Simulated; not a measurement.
**Abstraction of H: InH2Cl + C3H4F → InHCl + C3H5F**

Gas-phase species: InH2Cl `[Cl][InH2]`, singlet; C3H4F `[H]/[C]=C/CF`, doublet; InHCl `[Cl][InH]`, doublet; C3H5F `C=CCF`, singlet. A radical takes H: the energy is the difference in strength between the In–H bond broken and the C–H bond made.

Shapes, held fixed at every level: PBE0-D4/def2-TZVP. Flexible molecules stand in one conformer, not always the lowest. Programs: an electronic-structure code. Electronic energies: no zero-point or thermal term.

```json
{"level": "HF/def2-TZVPP", "kind": "Hartree–Fock", "ΔE (kJ/mol)": "-157.3"}
{"level": "PBE-D4/def2-TZVPP", "kind": "GGA", "ΔE (kJ/mol)": "-197.0"}
{"level": "B3LYP-D4/def2-TZVPP", "kind": "global hybrid", "ΔE (kJ/mol)": "-197.2"}
{"level": "PBE0-D4/def2-TZVPP", "kind": "global hybrid", "ΔE (kJ/mol)": "-191.9"}
{"level": "wB97M-V/def2-TZVPP", "kind": "range-separated hybrid", "ΔE (kJ/mol)": "-190.0"}
{"level": "wB97X-V/def2-TZVPP", "kind": "range-separated hybrid", "ΔE (kJ/mol)": "-183.5"}
{"level": "B2PLYP/def2-TZVPP", "kind": "double hybrid", "ΔE (kJ/mol)": "-195.7"}
```

B2PLYP/def2-TZVPP gives ΔE = -195.7 kJ/mol; the levels span -197.2 to -157.3. The median of the levels is -191.9. No measured value is set beside it here. Spin contamination: C3H4F (⟨S²⟩ up to 0.93). Open shells run unrestricted. For atoms past krypton def2 sets carry core potentials with scalar relativity. Outer-core shells of In are correlated, in sets that cover them unevenly.

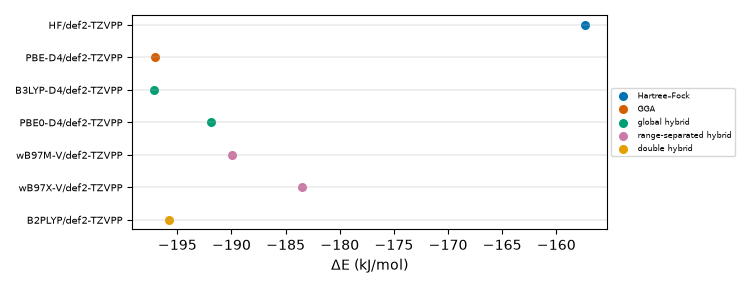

The values of the table, level by level.

Time and hardware: 31 timed runs behind this (inputs of 3 to 9 atoms) took 0.7 to 39 s of wall time each (median 4.1 s), on 1 to 4 threads of various AMD EPYC and Arm Neoverse processors (where recorded), plus one NVIDIA H100 GPU for one of the runs. Some hosts and some GPUs were shared, so the times are rough. The program was a development build.
